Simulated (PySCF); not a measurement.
**MgF2 with other numerical set-ups**

Aim: see how much the energy and properties of MgF2 depend on the numerical set-up.

Program: PySCF 2.14.0. Level of theory: each script names its method and basis. These are calculated values, not measurements.

## (1) Where the work starts

MgF2: 3 atoms, charge 0, spin multiplicity 1.

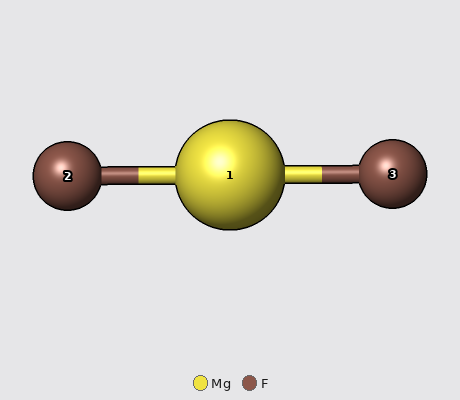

As it starts; magnesium yellow, fluorine brown; atoms are numbered from 1 in the order of the file.

Coordinates:

```mol
F2Mg
  3D, bonds by distance, orders not assigned

  3  2  0  0  0  0  0  0  0  0999 V2000
    0.0000    0.0000    0.0000 Mg  0  0
    0.0000    0.0000    1.7112 F   0  0
    0.0000    0.0000   -1.7112 F   0  0
  1  2  8  0
  1  3  8  0
M  END
```

## (2) Base script

The input, input.py:

```python
from pyscf import gto, dft
from pyscf.geomopt.geometric_solver import optimize

mol = gto.M(
    atom='Mg 0 0 0; F 0 0 1.7112; F 0 0 -1.7112',
    basis='crenbl',
    ecp={'Mg': 'crenbl', 'F': 'crenbl'},
    charge=0,
    spin=0,
    verbose=3,
)
mf = dft.RKS(mol, xc='b3lyp5')
mf.kernel()
g = mf.nuc_grad_method()
g.grid_response = True
mol_eq = optimize(g.as_scanner(), maxsteps=30)
print('optimised geometry (angstrom)')
print(mol_eq.tostring('raw'))
print('orbital energies (hartree):', mf.mo_energy[..., max(0, mol.nelec[1]-3):mol.nelec[0]+3].round(4))
```

Command:

```
OMP_NUM_THREADS=1 python input.py
```

The log of this run is left out.

It gives: at the starting geometry E(SCF) = -111.605008 Eh; the optimisation lowers the energy by 0.091 eV.

## (3) Sbkjc

Run 1 changes basis set: crenbl → sbkjc. The core potential changes with it: totals don't compare.

input.py, as its differences from that of step 2:

```diff
@@ -5,4 +5,4 @@
     atom='Mg 0 0 0; F 0 0 1.7112; F 0 0 -1.7112',
-    basis='crenbl',
-    ecp={'Mg': 'crenbl', 'F': 'crenbl'},
+    basis='sbkjc',
+    ecp={'Mg': 'sbkjc', 'F': 'sbkjc'},
     charge=0,
```

Command:

```
OMP_NUM_THREADS=1 python input.py
```

Output:

```text
converged SCF energy = -49.2390934686409
input.py

Current date and time:

#|     Arguments passed to driver run_optimizer():      |#
logIni                    <dir>
maxiter                   30
----------------------------------------------------------
Custom engine selected.
Bonds will be generated from interatomic distances less than 1.20 times sum of covalent radii
9 internal coordinates being used (instead of 9 Cartesians)
Internal coordinate system (atoms numbered from 1):
Distance 1-2
Distance 1-3
LinearAngleX 2-1-3
LinearAngleY 2-1-3
Translation-X 1-3
Translation-Y 1-3
Translation-Z 1-3
Rotation-A 1-3
Rotation-B 1-3
Rotation-C 1-3
> ===== Optimization Info: ====
> Job type: Energy minimization
> Maximum number of optimization cycles: 30
> Initial / maximum trust radius (Angstrom): 0.100 / 0.300
> Convergence Criteria:
> Will converge when all 5 criteria are reached:
>  |Delta-E| < 1.00e-06
>  RMS-Grad  < 3.00e-04
>  Max-Grad  < 4.50e-04
>  RMS-Disp  < 1.20e-03
>  Max-Disp  < 1.80e-03
> === End Optimization Info ===

Geometry optimization cycle 1
Cartesian coordinates (Angstrom)
 Atom        New coordinates             dX        dY        dZ
  Mg   0.000000   0.000000   0.000000    0.000000  0.000000  0.000000
   F   0.000000   0.000000   1.711200    0.000000  0.000000  0.000000
   F   0.000000   0.000000  -1.711200    0.000000  0.000000  0.000000

WARN: Mole.unit (angstrom) is changed to Bohr

converged SCF energy = -49.2390934686409
--------------- RKS_Scanner gradients ---------------
         x                y                z
0 Mg     0.0000000000    -0.0000000000    -0.0000000000
1 F     0.0000000000    -0.0000000000    -0.0447651274
2 F    -0.0000000000     0.0000000000     0.0447651274
----------------------------------------------
cycle 1: E = -49.2390934686  dE = -49.2391  norm(grad) = 0.0633075
Step    0 : Gradient = 3.655e-02/4.477e-02 (rms/max) Energy = -49.2390934686
Hessian Eigenvalues: 5.00000e-02 5.00000e-02 5.00000e-02 ... 2.50000e-01 3.45754e-01 3.45754e-01

Geometry optimization cycle 2
Cartesian coordinates (Angstrom)
 Atom        New coordinates             dX        dY        dZ
  Mg   0.000000  -0.000000   0.000000    0.000000 -0.000000  0.000000
   F  -0.000000   0.000000   1.779713   -0.000000  0.000000  0.068513
   F   0.000000  -0.000000  -1.779713    0.000000 -0.000000 -0.068513
converged SCF energy = -49.2463496983493
--------------- RKS_Scanner gradients ---------------
         x                y                z
0 Mg     0.0000000000     0.0000000000     0.0000000000
1 F     0.0000000000    -0.0000000000    -0.0127291221
2 F    -0.0000000000    -0.0000000000     0.0127291221
----------------------------------------------
cycle 2: E = -49.2463496983  dE = -0.00725623  norm(grad) = 0.0180017
Step    1 : Displace = 5.594e-02/6.851e-02 (rms/max) Trust = 1.000e-01 (=) Grad = 1.039e-02/1.273e-02 (rms/max) E (change) = -49.2463496983 (-7.256e-03) Quality = 1.252
Hessian Eigenvalues: 5.00000e-02 5.00000e-02 5.00000e-02 ... 2.50000e-01 2.50000e-01 3.45754e-01

Geometry optimization cycle 3
Cartesian coordinates (Angstrom)
 Atom        New coordinates             dX        dY        dZ
  Mg  -0.000000  -0.000000   0.000000   -0.000000 -0.000000  0.000000
   F  -0.000000   0.000000   1.806936   -0.000000  0.000000  0.027223
   F   0.000000  -0.000000  -1.806936    0.000000  0.000000 -0.027223
converged SCF energy = -49.2471133326584
--------------- RKS_Scanner gradients ---------------
         x                y                z
0 Mg     0.0000000000    -0.0000000000     0.0000000000
1 F    -0.0000000000     0.0000000000    -0.0022852022
2 F     0.0000000000     0.0000000000     0.0022852022
----------------------------------------------
cycle 3: E = -49.2471133327  dE = -0.000763634  norm(grad) = 0.00323176
Step    2 : Displace = 2.223e-02/2.722e-02 (rms/max) Trust = 1.414e-01 (+) Grad = 1.866e-03/2.285e-03 (rms/max) E (change) = -49.2471133327 (-7.636e-04) Quality = 1.166
Hessian Eigenvalues: 5.00000e-02 5.00000e-02 5.00000e-02 ... 2.50000e-01 2.50000e-01 3.45754e-01

Geometry optimization cycle 4
Cartesian coordinates (Angstrom)
 Atom        New coordinates             dX        dY        dZ
  Mg  -0.000000   0.000000   0.000000   -0.000000  0.000000 -0.000000
   F  -0.000000   0.000000   1.812893    0.000000  0.000000  0.005957
   F   0.000000  -0.000000  -1.812893   -0.000000 -0.000000 -0.005957
converged SCF energy = -49.2471409401191
--------------- RKS_Scanner gradients ---------------
         x                y                z
0 Mg     0.0000000000    -0.0000000000     0.0000000000
1 F    -0.0000000000     0.0000000000    -0.0001526106
2 F    -0.0000000000     0.0000000000     0.0001526106
----------------------------------------------
cycle 4: E = -49.2471409401  dE = -2.76075e-05  norm(grad) = 0.000215824
Step    3 : Displace = 4.864e-03/5.957e-03 (rms/max) Trust = 2.000e-01 (+) Grad = 1.246e-04/1.526e-04 (rms/max) E (change) = -49.2471409401 (-2.761e-05) Quality = 1.073
Hessian Eigenvalues: 5.00000e-02 5.00000e-02 5.00000e-02 ... 2.50000e-01 2.50000e-01 3.45754e-01

Geometry optimization cycle 5
Cartesian coordinates (Angstrom)
 Atom        New coordinates             dX        dY        dZ
  Mg  -0.000000   0.000000   0.000000   -0.000000  0.000000 -0.000000
   F  -0.000000   0.000000   1.813319   -0.000000  0.000000  0.000426
   F   0.000000  -0.000000  -1.813319    0.000000 -0.000000 -0.000426
converged SCF energy = -49.2471410836605
--------------- RKS_Scanner gradients ---------------
         x                y                z
0 Mg    -0.0000000000     0.0000000000    -0.0000000000
1 F    -0.0000000000     0.0000000000    -0.0000021841
2 F     0.0000000000    -0.0000000000     0.0000021841
----------------------------------------------
cycle 5: E = -49.2471410837  dE = -1.43541e-07  norm(grad) = 3.08877e-06
Step    4 : Displace = 3.480e-04/4.263e-04 (rms/max) Trust = 2.828e-01 (+) Grad = 1.783e-06/2.184e-06 (rms/max) E (change) = -49.2471410837 (-1.435e-07) Quality = 1.168
Hessian Eigenvalues: 5.00000e-02 5.00000e-02 5.00000e-02 ... 2.50000e-01 2.50000e-01 3.45754e-01
Converged! =D

    #| If this code has benefited your research, please support us by citing: |#
    #| Wang, L.-P.; Song, C.C. (2016) "Geometry optimization made simple with |#
    #| translation and rotation coordinates", J. Chem, Phys. 144, 214108.     |#
    #|                                     |#
optimised geometry (angstrom)
Mg         -0.00000000        0.00000000        0.00000000
F          -0.00000000        0.00000000        1.81331893
F           0.00000000       -0.00000000       -1.81331893
orbital energies (hartree): [-0.3648 -0.3572 -0.3572 -0.0766 -0.0072 -0.0072]
```

It took 8.3 s on 1 thread of Arm Neoverse N1, shared host.

This run: at the starting geometry E(SCF) = -49.239093 Eh; the optimisation lowers the energy by 0.219 eV.

Relaxation path:

```tsv
step	energy from step 1 (hartree)
1	0.000000
2	-0.007256
3	-0.008020
4	-0.008047
5	-0.008048
```

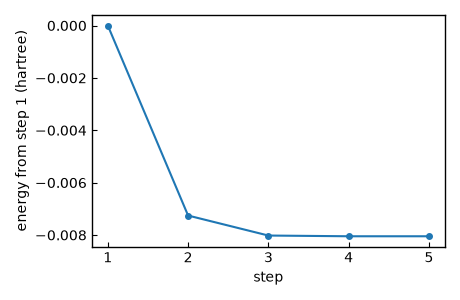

Energy along the relaxation.

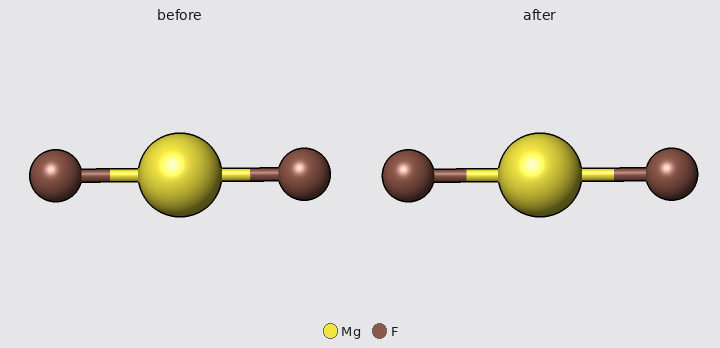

The geometry before (left) and after (right).

Distances of close pairs at the start and the end, largest changes first:

```tsv
bond	before (Å)	after (Å)	change (Å)
Mg1–F2	1.711	1.813	+0.102
Mg1–F3	1.711	1.813	+0.102
```

## (4) Integration grid 4

Run 2 changes integration grid: default → 4.

input.py, as its differences from that of step 2:

```diff
@@ -12,2 +12,3 @@
 mf = dft.RKS(mol, xc='b3lyp5')
+mf.grids.level = 4
 mf.kernel()
```

Command:

```
OMP_NUM_THREADS=1 python input.py
```

Output:

```text
converged SCF energy = -111.605003427117
input.py

Current date and time:

#|     Arguments passed to driver run_optimizer():      |#
logIni                    <dir>
maxiter                   30
----------------------------------------------------------
Custom engine selected.
Bonds will be generated from interatomic distances less than 1.20 times sum of covalent radii
9 internal coordinates being used (instead of 9 Cartesians)
Internal coordinate system (atoms numbered from 1):
Distance 1-2
Distance 1-3
LinearAngleX 2-1-3
LinearAngleY 2-1-3
Translation-X 1-3
Translation-Y 1-3
Translation-Z 1-3
Rotation-A 1-3
Rotation-B 1-3
Rotation-C 1-3
> ===== Optimization Info: ====
> Job type: Energy minimization
> Maximum number of optimization cycles: 30
> Initial / maximum trust radius (Angstrom): 0.100 / 0.300
> Convergence Criteria:
> Will converge when all 5 criteria are reached:
>  |Delta-E| < 1.00e-06
>  RMS-Grad  < 3.00e-04
>  Max-Grad  < 4.50e-04
>  RMS-Disp  < 1.20e-03
>  Max-Disp  < 1.80e-03
> === End Optimization Info ===

Geometry optimization cycle 1
Cartesian coordinates (Angstrom)
 Atom        New coordinates             dX        dY        dZ
  Mg   0.000000   0.000000   0.000000    0.000000  0.000000  0.000000
   F   0.000000   0.000000   1.711200    0.000000  0.000000  0.000000
   F   0.000000   0.000000  -1.711200    0.000000  0.000000  0.000000

WARN: Mole.unit (angstrom) is changed to Bohr

converged SCF energy = -111.605003427053
--------------- RKS_Scanner gradients ---------------
         x                y                z
0 Mg    -0.0000000000     0.0000000000     0.0000000000
1 F     0.0000000000     0.0000000000    -0.0296134900
2 F     0.0000000000    -0.0000000000     0.0296134900
----------------------------------------------
cycle 1: E = -111.605003427  dE = -111.605  norm(grad) = 0.0418798
Step    0 : Gradient = 2.418e-02/2.961e-02 (rms/max) Energy = -111.6050034271
Hessian Eigenvalues: 5.00000e-02 5.00000e-02 5.00000e-02 ... 2.50000e-01 3.45754e-01 3.45754e-01

Geometry optimization cycle 2
Cartesian coordinates (Angstrom)
 Atom        New coordinates             dX        dY        dZ
  Mg   0.000000  -0.000000  -0.000000    0.000000 -0.000000 -0.000000
   F  -0.000000  -0.000000   1.756524   -0.000000 -0.000000  0.045324
   F   0.000000   0.000000  -1.756524    0.000000  0.000000 -0.045324
converged SCF energy = -111.608097379007
--------------- RKS_Scanner gradients ---------------
         x                y                z
0 Mg     0.0000000000     0.0000000000    -0.0000000000
1 F    -0.0000000000    -0.0000000000    -0.0073311573
2 F     0.0000000000    -0.0000000000     0.0073311573
----------------------------------------------
cycle 2: E = -111.608097379  dE = -0.00309395  norm(grad) = 0.0103678
Step    1 : Displace = 3.701e-02/4.532e-02 (rms/max) Trust = 1.000e-01 (=) Grad = 5.986e-03/7.331e-03 (rms/max) E (change) = -111.6080973790 (-3.094e-03) Quality = 1.220
Hessian Eigenvalues: 5.00000e-02 5.00000e-02 5.00000e-02 ... 2.50000e-01 2.60158e-01 3.45754e-01

Geometry optimization cycle 3
Cartesian coordinates (Angstrom)
 Atom        New coordinates             dX        dY        dZ
  Mg  -0.000000  -0.000000  -0.000000   -0.000000 -0.000000  0.000000
   F   0.000000  -0.000000   1.771436    0.000000  0.000000  0.014912
   F  -0.000000   0.000000  -1.771436   -0.000000 -0.000000 -0.014912
converged SCF energy = -111.608330600447
--------------- RKS_Scanner gradients ---------------
         x                y                z
0 Mg     0.0000000000    -0.0000000000     0.0000000000
1 F    -0.0000000000     0.0000000000    -0.0010197776
2 F     0.0000000000    -0.0000000000     0.0010197776
----------------------------------------------
cycle 3: E = -111.6083306  dE = -0.000233221  norm(grad) = 0.00144218
Step    2 : Displace = 1.218e-02/1.491e-02 (rms/max) Trust = 1.414e-01 (+) Grad = 8.326e-04/1.020e-03 (rms/max) E (change) = -111.6083306004 (-2.332e-04) Quality = 1.129
Hessian Eigenvalues: 5.00000e-02 5.00000e-02 5.00000e-02 ... 2.50000e-01 2.50000e-01 3.45754e-01

Geometry optimization cycle 4
Cartesian coordinates (Angstrom)
 Atom        New coordinates             dX        dY        dZ
  Mg  -0.000000  -0.000000  -0.000000   -0.000000  0.000000 -0.000000
   F   0.000000  -0.000000   1.773845    0.000000 -0.000000  0.002409
   F  -0.000000   0.000000  -1.773845   -0.000000  0.000000 -0.002409
converged SCF energy = -111.608335448126
--------------- RKS_Scanner gradients ---------------
         x                y                z
0 Mg    -0.0000000000    -0.0000000000     0.0000000000
1 F     0.0000000000     0.0000000000    -0.0000438385
2 F    -0.0000000000    -0.0000000000     0.0000438385
----------------------------------------------
cycle 4: E = -111.608335448  dE = -4.84768e-06  norm(grad) = 6.1997e-05
Step    3 : Displace = 1.967e-03/2.409e-03 (rms/max) Trust = 2.000e-01 (+) Grad = 3.579e-05/4.384e-05 (rms/max) E (change) = -111.6083354481 (-4.848e-06) Quality = 1.044
Hessian Eigenvalues: 5.00000e-02 5.00000e-02 5.00000e-02 ... 2.50000e-01 2.50000e-01 3.45754e-01

Geometry optimization cycle 5
Cartesian coordinates (Angstrom)
 Atom        New coordinates             dX        dY        dZ
  Mg  -0.000000  -0.000000  -0.000000    0.000000  0.000000  0.000000
   F   0.000000  -0.000000   1.773953   -0.000000 -0.000000  0.000108
   F  -0.000000   0.000000  -1.773953    0.000000  0.000000 -0.000108
converged SCF energy = -111.608335457627
--------------- RKS_Scanner gradients ---------------
         x                y                z
0 Mg     0.0000000000     0.0000000000     0.0000000000
1 F     0.0000000000    -0.0000000000    -0.0000003689
2 F    -0.0000000000     0.0000000000     0.0000003689
----------------------------------------------
cycle 5: E = -111.608335458  dE = -9.5003e-09  norm(grad) = 5.2176e-07
Step    4 : Displace = 8.837e-05/1.082e-04 (rms/max) Trust = 2.828e-01 (+) Grad = 3.012e-07/3.689e-07 (rms/max) E (change) = -111.6083354576 (-9.500e-09) Quality = 1.060
Hessian Eigenvalues: 5.00000e-02 5.00000e-02 5.00000e-02 ... 2.50000e-01 2.50000e-01 3.45754e-01
Converged! =D

    #| If this code has benefited your research, please support us by citing: |#
    #| Wang, L.-P.; Song, C.C. (2016) "Geometry optimization made simple with |#
    #| translation and rotation coordinates", J. Chem, Phys. 144, 214108.     |#
    #|                                     |#
optimised geometry (angstrom)
Mg         -0.00000000       -0.00000000       -0.00000000
F           0.00000000       -0.00000000        1.77395325
F          -0.00000000        0.00000000       -1.77395325
orbital energies (hartree): [-0.3288 -0.3273 -0.3273 -0.071   0.0663  0.45  ]
```

Wall time 20 s (1 thread of Arm Neoverse N1, shared host); peak memory 0.39 GiB.

Result: at the starting geometry E(SCF) = -111.605003 Eh (+0.0001 eV from the base); the optimisation lowers the energy by 0.091 eV.

Step by step:

```tsv
step	energy from step 1 (hartree)
1	0.000000
2	-0.003094
3	-0.003327
4	-0.003332
5	-0.003332
```

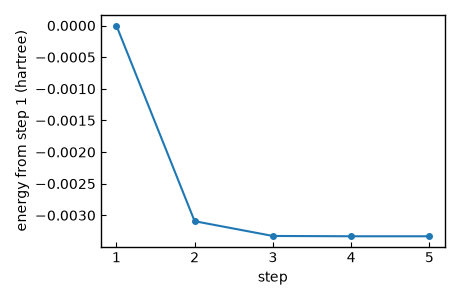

Energy along the relaxation.

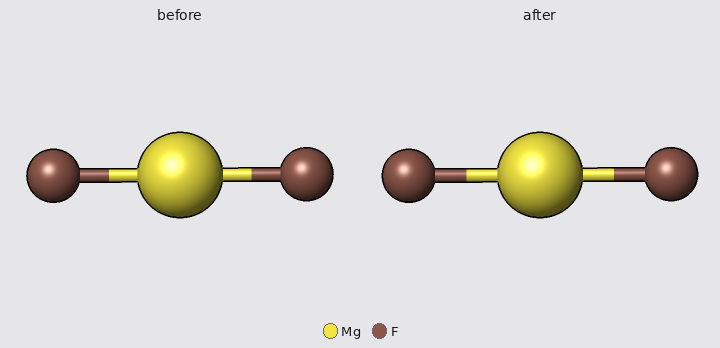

Before and after, at one scale.

Close pairs (by a distance rule), those that changed most:

```tsv
bond	before (Å)	after (Å)	change (Å)
Mg1–F2	1.711	1.774	+0.063
Mg1–F3	1.711	1.774	+0.063
```

(Continued in part 2 of 2.)
